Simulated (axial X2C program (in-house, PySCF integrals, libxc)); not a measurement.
# TeBr⁺: relativistic diatomic calculation

System: TeBr⁺, single determinant with M_S = 0 and |Λ| = 2 (not the lowest found).
Method: PBE0, spin-free X2C-1e, Te dyall-cv3z, Br dyall-cv3z (cores contracted) (axial X2C program (in-house, PySCF integrals, libxc)).

## The program's output
```
spin-free X2C-1e  PBE0
basis functions 226  fitting functions 1206  grid points 5803
iter        total energy     max residual
   1      -9399.205579193     4.02e-05
   2      -9399.205579062     7.40e-05
   3      -9399.205579233     9.68e-06
   4      -9399.205579234     3.92e-06
converged
one-electron -13729.81580679  Coulomb 4195.50731854  exact exchange -66.41133608  xc functional -203.32077965  nuclear repulsion 404.83502475
```

## The points of the curve

```csv
R (Å),E (hartree),"dipole (D; origin at the first atom, positive when the second is positive)",highest filled (eV),lowest empty (eV)
2.070,−9399.159421,3.48,−12.82,−10.90
2.165,−9399.187452,3.34,−12.98,−11.06
2.236,−9399.198969,3.24,−13.09,−11.18
2.308,−9399.204511,3.14,−13.20,−11.28
2.379,−9399.205579,3.04,−13.30,−11.39
2.462,−9399.202680,2.94,−13.40,−11.49
2.546,−9399.196643,2.85,−13.50,−11.59
2.653,−9399.185891,2.76,−13.60,−11.70
2.783,−9399.170273,2.67,−13.71,−11.82
```

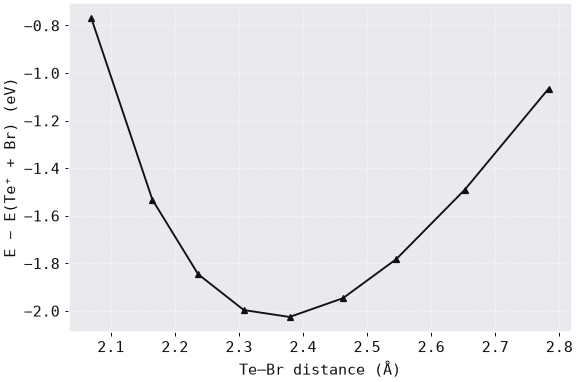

Energy at 9 bond lengths, for one set of occupations held fixed; the line joins the points. A polynomial of degree 6 through 9 points gives rₑ = 2.363 Å, ωₑ = 323.6 cm⁻¹, ωₑxₑ = 0.63 cm⁻¹ and Bₑ = 0.06149 cm⁻¹. The minimum lies 2.03 eV below Te⁺ + Br, each computed as one determinant at the same level.

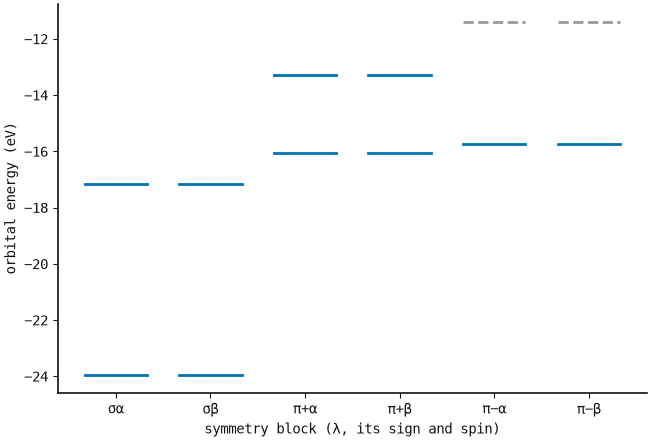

Orbital energies near the frontier at 2.38 Å, filled (solid) and empty (dashed); a label such as π−α means λ = −1 and α spin. The highest filled orbital (π+β; 73 % Te p, 24 % Br p) lies at −13.30 eV, the lowest empty one (π−α; 78 % Te p, 20 % Br p) at −11.39 eV.

## Input file
```
{"zs": [52, 35], "q": 1, "bas": ["dyall-cv3z", "dyall-cv3z"], "levels": ["PBE0", "HF", "PBE"], "cc": true, "r0": 2.5, "thr": -1.0, "nmax": 90, "npts": 10, "nst": 2, "ntry": 6}
```

The line is the task of a batch: nuclear charges, charge, bases, the levels to run, a first guess of the distance and further settings. This report covers PBE0 without spin-orbit coupling. The log is that of the reference distance 2.379 Å, started from orbitals converged before.

The run was one of a batch that the task file lists, launched with:
```bash
python <driver script> task.json out
```

## Results in brief

- outcome: converged
- bond length rₑ: 2.363 Å
- ωₑ: 323.6 cm⁻¹
- energy at the minimum: −9399.20567 hartree
- depth below the fragments: 2.03 eV
- hardware: 1 thread of Intel Xeon @ 2.50GHz (Skylake/Cascade Lake), 128 GiB of memory available, shared host
- wall time: 9.5 s
- peak memory: 0.83 GiB

## Notes

Limits: 9 of the 10 points asked for were kept.
